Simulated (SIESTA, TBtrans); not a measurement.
# 19 atomic layers of Si(001) between CoSi2(001) leads (relaxed at zero bias, lead layers held): electron transport, part 3 of 3

Aim: how much does the transmission of 19 atomic layers of Si(001) between CoSi2(001) leads (relaxed at zero bias, lead layers held) hang on the level of theory, and what does each level cost? The current runs along the third cell vector; the first and last atoms are layers of the leads.

SIESTA 5.4.2 and TBtrans 5.4.2; PBE, numerical atomic orbitals (DZP), PseudoDojo norm-conserving files converted to PSML; other levels are named step by step (the session's first sound run).

So far, conductance (G₀): step 5 (transmission at zero bias, case PBE, DZP, periodic) 4.8e-4. Also open channels of the lead: step 5 1.30.

**6. The junction at zero bias, case basis SZP**

This step: PBE, numerical atomic orbitals (SZP), PseudoDojo norm-conserving files converted to PSML; periodic run of the junction (SIESTA 5.4.2).

Changed here: basis SZP. A smaller basis is cheaper as a rule and a larger one more complete; the conductance shows what that is worth. The electrode was run again at this level first.

DEV.fdf reads:

```
SystemLabel DEV
NumberOfAtoms 57
NumberOfSpecies 2
%block ChemicalSpeciesLabel
  1 27 Co
  2 14 Si
%endblock ChemicalSpeciesLabel
LatticeConstant 1.0 Ang
%block LatticeVectors
  3.818377 0.000000 0.000000
  0.000000 3.818377 0.000000
  0.000000 0.000000 60.198500
%endblock LatticeVectors
AtomicCoordinatesFormat Ang
%block AtomicCoordinatesAndAtomicSpecies
  0.000000 0.000000 0.675000 1
  1.909188 0.000000 2.025000 2
  0.000000 1.909188 2.025000 2
  1.909188 1.909188 3.375000 1
  1.909188 0.000000 4.725000 2
  0.000000 1.909188 4.725000 2
  0.000000 0.000000 6.075000 1
  1.909188 0.000000 7.425000 2
  0.000000 1.909188 7.425000 2
  1.909188 1.909188 8.775000 1
  1.909188 0.000000 10.125000 2
  0.000000 1.909188 10.125000 2
  0.000043 0.000040 11.465716 1
  1.909208 0.000013 12.762806 2
  0.000010 1.909205 12.787479 2
  1.909204 1.909206 14.169964 1
  1.909204 0.000015 15.332361 2
  0.000013 1.909183 15.548463 2
  0.000004 -0.000019 17.059104 2
  1.909190 -0.000002 18.497196 2
  1.909189 1.909188 19.861544 2
  0.000001 1.909188 21.215971 2
  -0.000002 -0.000000 22.576606 2
  1.909186 0.000000 23.938925 2
  1.909186 1.909189 25.305909 2
  -0.000003 1.909194 26.678653 2
  -0.000004 0.000001 28.053801 2
  1.909181 0.000002 29.431477 2
  1.909185 1.909191 30.809341 2
  -0.000002 1.909190 32.185273 2
  -0.000001 0.000001 33.559537 2
  1.909189 0.000001 34.928525 2
  1.909188 1.909190 36.291746 2
  -0.000000 1.909188 37.650867 2
  0.000000 -0.000000 39.003804 2
  1.909189 0.000006 40.366170 2
  1.909192 1.909194 41.803018 2
  1.909198 0.000006 43.516015 2
  0.000006 1.909192 43.302862 2
  0.000013 0.000003 44.674813 1
  1.909203 0.000017 46.083587 2
  0.000018 1.909194 46.057112 2
  1.909198 1.909201 47.385152 1
  1.909196 0.000018 48.744287 2
  0.000013 1.909178 48.735397 2
  0.000000 0.000000 50.073500 1
  1.909188 0.000000 51.423500 2
  0.000000 1.909188 51.423500 2
  1.909188 1.909188 52.773500 1
  1.909188 0.000000 54.123500 2
  0.000000 1.909188 54.123500 2
  0.000000 0.000000 55.473500 1
  1.909188 0.000000 56.823500 2
  0.000000 1.909188 56.823500 2
  1.909188 1.909188 58.173500 1
  1.909188 0.000000 59.523500 2
  0.000000 1.909188 59.523500 2
%endblock AtomicCoordinatesAndAtomicSpecies
XC.Functional GGA
XC.Authors PBE
PAO.BasisSize SZP
PAO.EnergyShift 0.01 Ry
PAO.SplitNorm 0.15
Mesh.Cutoff 300 Ry
ElectronicTemperature 300 K
Spin non-polarized
MaxSCFIterations 200
SCF.MustConverge true
SCF.DM.Tolerance 0.0001
SCF.H.Tolerance 0.001 eV
SCF.Mixer.Method Pulay
SCF.Mixer.Weight 0.05
SCF.Mixer.History 10
WriteMullikenPop 1
%block kgrid.MonkhorstPack
  6 0 0 0.0
  0 6 0 0.0
  0 0 2 0.0
%endblock kgrid.MonkhorstPack
%block TS.Elecs
  Left
  Right
%endblock TS.Elecs
%block TS.Elec.Left
  HS ELEC.TSHS
  DM-init bulk
  chemical-potential Left
  semi-inf-direction -A3
  electrode-position 1
  bulk true
  Eta 0.0001 eV
  Out-of-core true
  tbt.Out-of-core false
%endblock TS.Elec.Left
%block TS.Elec.Right
  HS ELEC.TSHS
  DM-init bulk
  chemical-potential Right
  semi-inf-direction +A3
  electrode-position end -1
  bulk true
  Eta 0.0001 eV
  Out-of-core true
  tbt.Out-of-core false
%endblock TS.Elec.Right
%block TS.ChemPots
  Left
  Right
%endblock TS.ChemPots
%block TS.ChemPot.Left
  mu V/2
  contour.eq
    begin
      C-Left
      T-Left
    end
%endblock TS.ChemPot.Left
%block TS.Contour.C-Left
  part circle
  from -120.0 eV + V/2 to -10 kT + V/2
  points 40
  method g-legendre
%endblock TS.Contour.C-Left
%block TS.Contour.T-Left
  part tail
  from prev to inf
  points 10
  method g-fermi
%endblock TS.Contour.T-Left
%block TS.ChemPot.Right
  mu -V/2
  contour.eq
    begin
      C-Right
      T-Right
    end
%endblock TS.ChemPot.Right
%block TS.Contour.C-Right
  part circle
  from -120.0 eV - V/2 to -10 kT - V/2
  points 40
  method g-legendre
%endblock TS.Contour.C-Right
%block TS.Contour.T-Right
  part tail
  from prev to inf
  points 10
  method g-fermi
%endblock TS.Contour.T-Right
TS.Elecs.Neglect.Principal true
TS.Contours.Eq.Pole 2.5 eV
%block TS.Contours.nEq
  neq
%endblock TS.Contours.nEq
%block TS.Contour.nEq.neq
  part line
  from -|V|/2 - 5 kT to |V|/2 + 5 kT
  delta 0.02 eV
  method mid-rule
%endblock TS.Contour.nEq.neq
SaveElectrostaticPotential true
DM.UseSaveDM true
SolutionMethod diagon
TS.HS.Save true
```

Started as:

```console
$ OMP_NUM_THREADS=1 mpirun -n 4 siesta DEV.fdf > szp.scf0.out
```

Log:

```text
[...]
initatomlists: Number of atoms, orbitals, and projectors:     57   561  1026
siesta: k-grid: Number of k-points = 46
Attempting to read DM from file... Failed...
InitMesh: MESH = 40 x 40 x 640 = 1024000
[...]
iscf     Eharris(eV)        E_KS(eV)     FreeEng(eV)     dDmax    Ef(eV) dHmax(eV)
[...]
scf:   30   -55131.758851   -55131.758848   -55131.790949  0.000016 -4.492911  0.001569
   scf:   31   -55131.758851   -55131.758850   -55131.790949  0.000009 -4.492916  0.001080
   scf:   32   -55131.758852   -55131.758851   -55131.790949  0.000009 -4.492929  0.001073
   scf:   33   -55131.758853   -55131.758852   -55131.790950  0.000018 -4.492962  0.000652
[...]
SCF Convergence by DM+H criterion
max |DM_out - DM_in|         :     0.0000180899
max |H_out - H_in|      (eV) :     0.0006517553
SCF cycle converged after 33 iterations
siesta:         Total =  -55131.758852
siesta:         Fermi =      -4.492962
Job completed
```

The job ended after 9.4 min (4 MPI ranks of Arm Neoverse V1, shared host; peak memory 1.4 GiB).

Numbers from this step:

```
free energy  : -55131.7910 eV
Fermi energy : -4.493 eV
orbitals     : 561
lead step    : -0.01623 eV
```

Counted from each run's Fermi level, the end layer's on-site energies lie 0.016 eV from those of the bulk electrode, a small step on average. The largest force on an atom between the electrode layers is 0.78 eV/Å.

**7. Transmission at zero bias, case basis SZP**

This step: PBE, numerical atomic orbitals (SZP), PseudoDojo norm-conserving files converted to PSML; Hamiltonian of the periodic cell between leads' self-energies (TBtrans 5.4.2).

TBT.fdf reads:

```
TS.Voltage 0 eV
TBT.HS DEV.TSHS
%block TBT.k
  8 0 0 0.0
  0 8 0 0.0
  0 0 1 0.0
%endblock TBT.k
%block TBT.Contour.line
  from -1.02 eV to 1.02 eV
  delta 0.04 eV
  method mid-rule
%endblock TBT.Contour.line
TBT.T.Bulk true
TBT.DOS.Gf true
TBT.T.Eig 3
TBT.Elecs.Eta 0.0001 eV
%include DEV.fdf
```

Started as:

```console
$ OMP_NUM_THREADS=1 mpirun -n 4 tbtrans TBT.fdf > szp.tbt0.out
```

Log:

```text
[set-up: chosen lines alone; mixer, timer, moment and ruler lines and repeats of a warning are left out throughout]
                           *  WELCOME TO TBtrans  *
reinit: Reading from file TBT.fdf
reinit: System Label: DEV
tbt: Number of transport k-points = 34
tbt: Electronic temperature (reference)             =  300.0000 K
tbt: No applied bias
tbt:           >> Electrodes <<
tbt: >> Left
tbt:   Chemical shift                               =    0.000000 eV
tbt:   Electronic temperature                       =  300.000000 K
[...]
tbt:   Electronic temperature                       =  300.000000 K
tbt:   Electrode self-energy imaginary Eta          =  0.1000E-03 eV
ts:              >> TBtrans contour <<
 Left principal cell is perfect!
 Right principal cell is perfect!
Region (33): [A]-device
  [ 13 -- 45 ]
  [ 1 -- 12 ]
  [ 13 -- 19 ]
  [ 46 -- 57 ]
  [ 38 -- 45 ]
Region (6): [TRI] device region
tbt: [memory] sum of electrode and sparse: 20.555 MB
tbt: Estimated file size of DEV.TBT.nc: 3.759 MB
[...]
Currents (ensure entire Fermi function window):
Left -> Right, V [V] / I [A]:  0.00000     V /  0.00000     A
Left -> Right, V [V] / P [W]:  0.00000     V /  0.00000     W
```

Elapsed: 72 s, on 4 MPI ranks; peak memory 0.26 GiB.

Numbers from this step:

* transmission at the Fermi level: 2.38e-4
* conductance: 2.51e-4 G₀
* conductance per area: 1.33e11 S/m²

One spin. Transmission against energy, zero at the Fermi level:

```tsv
energy (eV)	transmission
-1.000	0.166
-0.960	0.226
-0.800	0.102
-0.600	0.0740
-0.560	0.0870
-0.400	0.00569
-0.200	5.1e-4
0.000	2.4e-4
0.200	5.0e-4
0.400	1.0e-4
0.600	0.00101
0.800	0.0153
1.000	0.00442
```

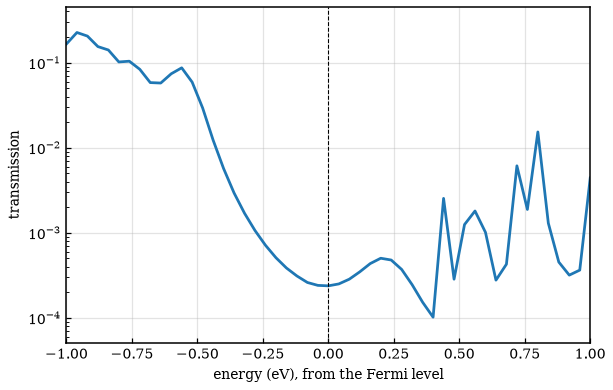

Transmission, plotted against energy.

The conductance is 2.5e-4 G0, 0.53 times that of the case PBE, DZP, periodic. The largest eigenchannels at the Fermi level pass 1.7e-4, 4.4e-5 and 2.8e-5 (means over the transverse mesh). Per area that is a resistance of 7.49 Ω µm².

**8. The ladder of levels**

This step: transmission of one junction over levels of basis, functional and code, with cost (SIESTA post-processed).

The levels are set side by side. They share one geometry, unless a row names other leads, so they differ by the settings that each row names.

Times from shared hosts. Ladder, by row:

```tsv
level	program	T at E_F, sum over listed spins	conductance (G0)	r.m.s. of T(E) from the first row	core-minutes, all zero-bias steps
PBE, DZP, periodic	TBtrans	5.41e-4	4.77e-4	0	87.48
basis SZP	TBtrans	2.38e-4	2.51e-4	0.0303	43.63
```

1e-10 stands for smaller values and for energies where a level's lead has no channel. Table of transmission by energy, zero at the Fermi level:

```tsv
energy (eV)	PBE, DZP, periodic	basis SZP
-1.000	0.256	0.166
-0.960	0.269	0.226
-0.880	0.239	0.155
-0.760	0.124	0.104
-0.640	0.0877	0.0576
-0.520	0.0891	0.0590
-0.400	0.0182	0.00569
-0.280	0.00258	0.00106
-0.160	7.7e-4	3.8e-4
-0.040	4.1e-4	2.4e-4
0.000	5.4e-4	2.4e-4
0.040	4.2e-4	2.5e-4
0.160	7.5e-4	4.3e-4
0.280	6.0e-4	3.7e-4
0.400	2.9e-4	1.0e-4
0.520	5.3e-4	0.00125
0.640	0.00904	2.8e-4
0.760	0.00185	0.00188
0.880	3.1e-4	4.5e-4
1.000	0.00475	0.00442
```

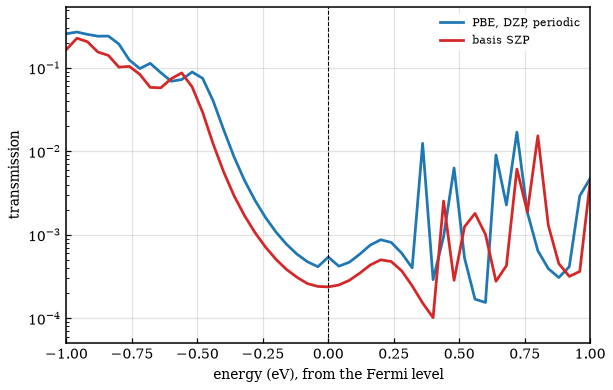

Transmission against energy.

**9. Results**

| Item | Value |
| --- | --- |
| conductance, PBE, DZP, periodic | 4.8e-4 G₀ |
| conductance, basis SZP | 2.5e-4 G₀ |
| largest force component left on a free atom in the relaxation shown, at its settings | 0.0973 eV/Å |

In words: The conductance is 4.8e-4 G0 by PBE, DZP, periodic and spans 2.5e-4 (basis SZP) to 4.8e-4 G0 (PBE, DZP, periodic) over the 2 levels of the ladder counted here; side tests aren't counted. So the choice matters moderately. In the case PBE, DZP, periodic the junction passes 0.037 % of what the lead's channels allow, which is tunnelling. Among rungs that give a conductance the cost spans 44 to 87 core-minutes on shared hosts, where costs within about 30 % count as alike and the number of cycles enters too; no other level comes within 10 % of the conductance by PBE, DZP, periodic. In the case PBE, DZP, periodic T(E) doesn't run one way near the Fermi level; it lies from 4.1e-4 to 5.4e-4 within 0.08 eV. The transverse mesh and the energy step were not refined, so the conductance is not shown to be converged. The barrier is strained to the lead's lattice, with one termination and registry; semilocal functionals give it too small a gap. Of the session's 8 records, 1 is not shown: repeated electrode runs and relaxations, cycles of the same form as earlier ones, some side tests of settings, or summaries that rest on unsound runs.

[Logs are printed without paths, hosts, clocks, repeated set-up lines and the standing remarks that a program may print on its own settings, such as how far it seeks lower states.]

[Hosts, paths, dates, database ids (printed as entryN), source tags and the programs' standing remarks are cut or masked in the printed files.]

[The hand estimate by Mott's formula is printed only where it lies within 25 % of the full integral.]
